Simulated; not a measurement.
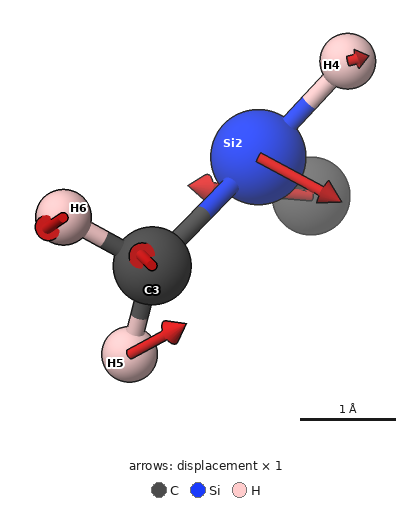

This is a relaxation of C2H3Si (charge −1). The starting structure is drawn; red arrows show the displacements, at their true length. The two geometries are superimposed by the best rigid fit.

The picture is a ball-and-stick view, seen from a free direction.

It is one of the separated reactants of a reaction.

These are results of an electronic-structure code, RKS PBE-D4/def2-SVPD, not measurements. Set-up: force threshold 0.03 eV/Å; at most 250 steps.

Q: Atoms of which element are displaced furthest, and by how much?

A: Carbon: up to 1.56 Å, against 1.02 Å for silicon.

Q: What happened in the run?

A: A C atom moves most after the best rigid fit: 1.56 Å. Largest moves by element: C 1.56 Å, Si 1.02 Å, H 0.82 Å. Some distances before and after: C–C 3.237 → 1.384 Å, C–Si 1.940 → 2.234 Å, C–Si 1.719 → 1.881 Å, H–Si 1.420 → 1.579 Å. New bonds form, among them: C–C (3.24 → 1.38 Å). Among the angles between lasting bonds that change: C–Si–C 124.4° → 38.1°, Si–C–H 110.3° → 153.1°, Si–C–H 111.2° → 75.4°. The energy falls by 62.2 kcal/mol in 21 accepted moves (22 points after the start). Largest force component: 2.9 eV/Å at the start, 0.0099 eV/Å at the end. The line search rejected the trial step at point 18 of the run.

The run behind this (6 atoms in its input) took 23 s on 2 threads of Arm Neoverse V2. Launch command: `dft run in.yaml --threads 2 --pin off --events-out ev --progress --plain --max-ram 4352MiB`. The host was shared, and the program was a development build.
